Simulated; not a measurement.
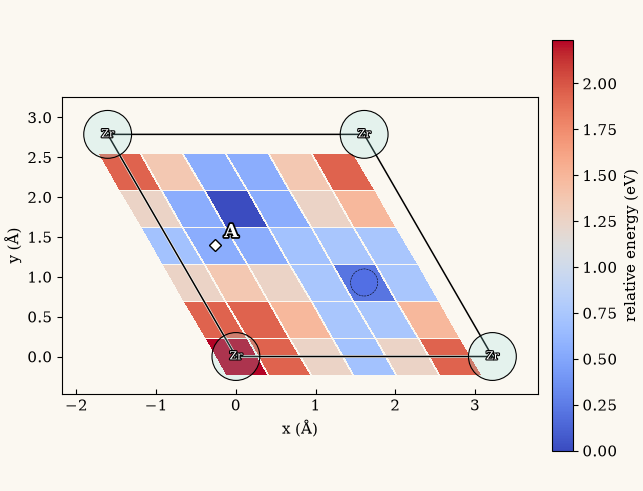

S on a two-dimensional sheet of Zr₂N of the M2X type (3 atoms of substrate and one adsorbate in a 1 × 1 cell). S is moved over the surface cell; relaxed at each place: the height of the adsorbate's atoms; substrate rigid; the origin of the map has the adsorbate above Zr1. Places are given modulo a cell vector. The map is drawn in real space over the plane of the surface. The grid has 6 × 6 points; 10 points were computed and 26 follow by symmetry. All energies are given in eV relative to the lowest grid point. The magnetic moment jumps between some neighbouring points. With one adsorbate in each 1 × 1 cell, its nearest image is 3.2 Å away, so neighbouring adsorbates interact. Level of theory: DFT PBE+D3(BJ), scalar-relativistic, plane waves, PAW. Settings: cutoff 420 eV, k-mesh 9×9×1, gaussian smearing 0.1 eV, spin-polarised.

The picture shows one coloured cell a grid point, labelled circles for the atoms of the top layer and small ones for the second layer, the outline of one cell of the plane, the point A.

Which way does the force act at A, and how strong is it?

A, at (1/6, 3/6) of the cell vectors, is not a stationary point. The computed force is 1.6 eV/Å in the plane, pointing up in the picture (components 0.2 and 1.6 eV/Å).

PAW datasets: the set soft_1.

Cost: the run behind this (4 atoms in its input) took 11 min (wall time) on one thread of Intel Xeon 6975P-C (Granite Rapids). The command was `dft run input.yaml --threads 1 --pin off --max-ram 3072MiB --backend cpu --events-out ev --progress --plain --runs-dir out`. The host was shared, and the program was a development build.
